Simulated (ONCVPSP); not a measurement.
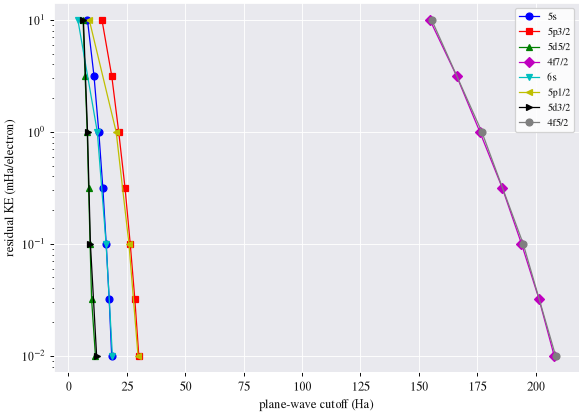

Residual kinetic energy of the pseudo-waves (the first of each channel, and further valence shells) beyond the plane-wave cutoff, as the generator prints it.

Hf (Z = 72), optimised norm-conserving Vanderbilt (ONCV), made with ONCVPSP 4.0.1 (PBE, fully relativistic). Core [Kr] 4d10, reference 4f14 5s2 5p6 5d2 6s2. Waves: 5s+6s: rc 2.10 bohr, ncon 4, nbas 9, qcut 6.7 1/bohr, 2 projectors; 5p: rc 1.80 bohr, ncon 4, nbas 8, qcut 8.6 1/bohr, 2 projectors, debl 0.4 Ha; 5d: rc 3.25 bohr, ncon 5, nbas 9, qcut 4.6 1/bohr, 2 projectors, debl 2 Ha; 4f: rc 0.90 bohr, ncon 3, nbas 8, qcut 21.3 1/bohr, 2 projectors, debl 2.5 Ha. Local part: polynomial inside 0.85 bohr (lpopt 5, dvloc0 1 Ha). Core correction: Teter function, fcfact 3.5, rcfact 1.3.

In the p channel the program set the typed energies aside and used -1.227, 0.250 Ha.

### Which cutoffs does the potential need for its occupied states?

177 Ha for 1 mHa and 195 Ha for 0.1 mHa per electron. The first is set by 4f5/2.

### At which cutoff does each wave reach 1 mHa per electron?

4f5/2: 177 Ha; 4f7/2: 176 Ha; 5p3/2: 21 Ha; 5p1/2: 20 Ha; 5s: 13 Ha; 6s: 12 Ha; 5d3/2: 8.1 Ha; 5d5/2: 8.0 Ha.

The potential isn't sound: its ghost test gives GHOST(-) flagged for s at -183.1 eV; GHOST(+) flagged for p3/2 at 94.3 eV, d5/2 at 143.4 eV, p1/2 at 133.8 eV, d3/2 at 158.8 eV.

Run time: the ONCVPSP run behind this took 17 s of wall time on one thread (processor not recorded).
